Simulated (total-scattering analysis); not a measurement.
# Heat capacity and thermal expansion of CsCl-type AlCo

432 atoms of CsCl-type AlCo were heated step by step at zero pressure. The method: classical molecular dynamics, EAM Co-Al potential (Vailhe and Farkas, J. Mater. Res. 12, 2559 (1997)). Each point is an average over 5.2 ps; the energy holds the mean potential energy and 3/2 kT of motion.

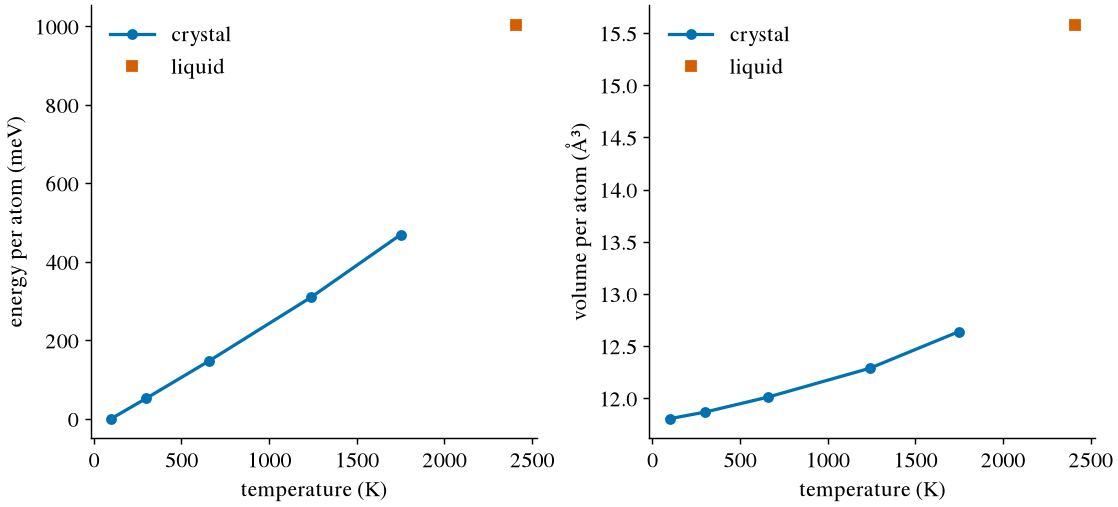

In the crystal the energy rises in a line that grows steeper with temperature. Up to 660 K its slope is 3.06 k per atom (k is Boltzmann's constant). Classical mechanics gives 3 k for atoms on harmonic springs, half in motion and half in the springs: the rule of Dulong and Petit. Quantum effects, which this run leaves out, would lower it at low temperature. The volume per atom grows with it. A straight line up to 660 K means a linear expansion coefficient of 10 × 10⁻⁶ per K (a third of the relative slope of the volume). That is this potential's value, not a measured one. The crystal still holds at 1750 K, and the run at 2410 K is liquid. The melting point can't be read off from that: a small perfect crystal without a surface overheats, so it may even lie below 1750 K. Against the crystal's line, carried on to 2410 K, the liquid lies about 328 meV per atom higher and takes 19 % more room.

```
T (K)    state  energy from the first point (meV/atom)  volume (Å³/atom)
  100  crystal                                     0.0            11.804
  300  crystal                                    52.0            11.867
  660  crystal                                   147.7            12.011
 1240  crystal                                   309.6            12.287
 1750  crystal                                   468.8            12.639
 2410   liquid                                  1002.9            15.576
```

Values given without a source come from calculations.

Measured cost: 42 s on 1 thread of Arm Neoverse V1, shared host (LAMMPS, dynamics of 58023 steps in all, AlCo, 432 atoms).
